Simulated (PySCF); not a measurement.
C3H4N2, SMILES `c1cn[nH]c1`.

Level of theory: def2-SVPD basis (PySCF), at a geometry from GFN2-xTB. No frequency check shows the geometry to be a minimum.

The calculation's input:

```python
import numpy as np
from pyscf import gto, scf, dft, mcscf, mrpt
from pyscf.mcscf import avas

def solve(mol, dm0=None, hcore=None):
    mf = scf.ROHF(mol) if mol.spin else scf.RHF(mol)
    mf = mf.density_fit(auxbasis='def2-universal-jkfit')
    mf.conv_tol, mf.max_cycle = 1e-8, 80
    if hcore is not None:
        mf.get_hcore = lambda *args: hcore
    mf.kernel(dm0)
    if not mf.converged:
        mf = mf.newton().run(mf.mo_coeff, mf.mo_occ, max_cycle=30)
    assert mf.converged, 'SCF not converged'
    return mf

mol = gto.M(atom='''
C      0.72207     0.94657     0.00000
C      1.08394    -0.40937     0.00000
N      0.01842    -1.18395     0.00000
N     -1.02381    -0.35949     0.00000
C     -0.65170     0.93694     0.00000
H      1.37184     1.79692     0.00000
H      2.06599    -0.83797     0.00000
H     -1.95915    -0.73409     0.00000
H     -1.36685     1.73438     0.00000
''', basis='def2-svpd', charge=0, spin=0, verbose=4)
mf = solve(mol)
ncas, nel, orbs = avas.avas(mf, ['C 2pz', 'N 2pz'], threshold=0.5, openshell_option=3)
print('active space', nel, ncas)
assert 2 <= ncas <= 10, 'active space too large or empty'
mc = mcscf.CASSCF(mf, ncas, nel)
mc.natorb, mc.max_cycle_macro = True, 60
mc.fix_spin_(ss=mol.spin / 2 * (mol.spin / 2 + 1))
mc.kernel(orbs)
occ = mc.mo_occ[mc.ncore:mc.ncore + ncas]
print('natural occupations', occ.round(4))
e2 = mrpt.NEVPT(mc).kernel()
out = dict(c=mc.mo_coeff[:, mc.ncore:mc.ncore + ncas], occ=occ, e=mc.e_tot, e2=e2, ehf=mf.e_tot, ok=mc.converged, nel=nel, w0=abs(mc.ci).max() ** 2, dm=mc.make_rdm1())
# the other spin state at the same geometry
other = mol.copy().set(spin=2).build()
mo = scf.ROHF(other).density_fit(auxbasis='def2-universal-jkfit').run()
na = (nel + other.spin) // 2
m2 = mcscf.CASSCF(mo, ncas, (na, nel - na))
m2.natorb = True
m2.fix_spin_(ss=other.spin / 2 * (other.spin / 2 + 1))
m2.kernel(mc.mo_coeff)
e2o = mrpt.NEVPT(m2).kernel()
print('other state above this one / eV: CASSCF', (m2.e_tot - mc.e_tot) * 27.211386, 'NEVPT2', (m2.e_tot + e2o - mc.e_tot - e2) * 27.211386)
np.savez('result.npz', eo=m2.e_tot, e2o=e2o, oko=m2.converged, occo=m2.mo_occ[mc.ncore:mc.ncore + ncas], co=m2.mo_coeff[:, mc.ncore:mc.ncore + ncas], **out)
```

Command:

```sh
OMP_NUM_THREADS=1 python input.py
```

The run took 72 s on 1 thread of Arm Neoverse V1 (shared host), peak memory 0.34 GiB.

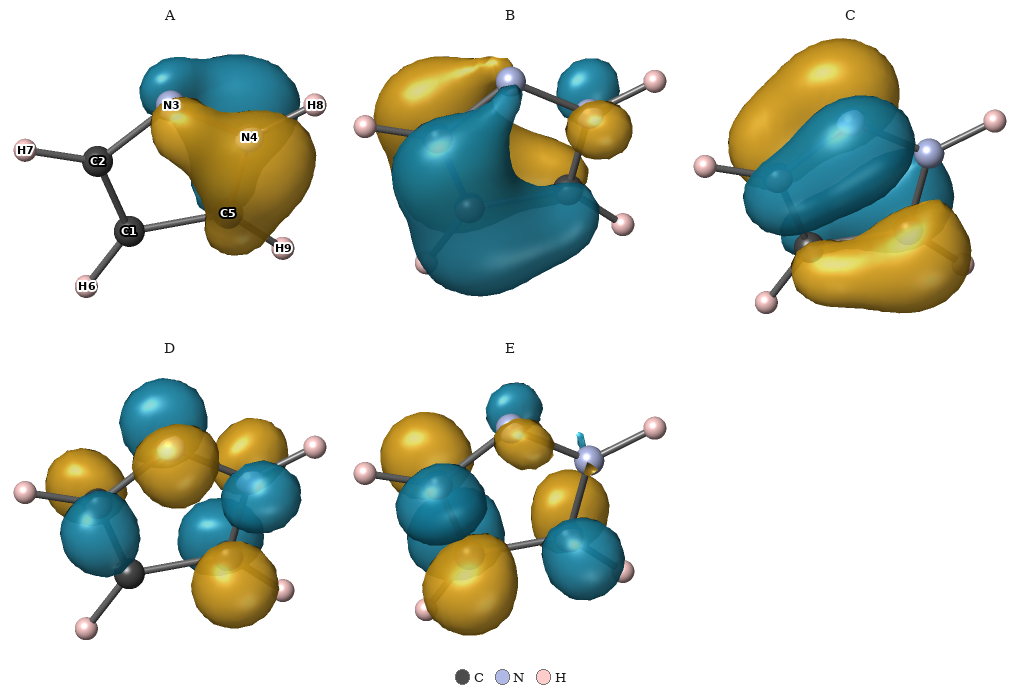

Natural orbitals of the π active space, CASSCF(6,5), singlet state, in order of falling occupation.

> What are the natural occupation numbers?

A 1.99, B 1.95, C 1.92, D 0.09, E 0.05.

> How multiconfigurational is the state?

The leading determinant weighs 0.93; the effective number of unpaired electrons, Σ n²(2−n)², is 0.07; the most occupied of the weakly occupied orbitals holds 0.09 e, as in an ordinary closed-shell π system. The active space lowers the energy by 1.46 eV against Hartree–Fock.

> Where does the lowest triplet lie relative to the singlet, at this geometry and within this active space?

5.29 eV above it by strongly contracted NEVPT2 (+4.57 eV by CASSCF); a small basis tends to put such gaps a few tenths of an eV too high. This is a vertical energy for π states alone; a state that uses lone pairs or σ orbitals may lie lower.
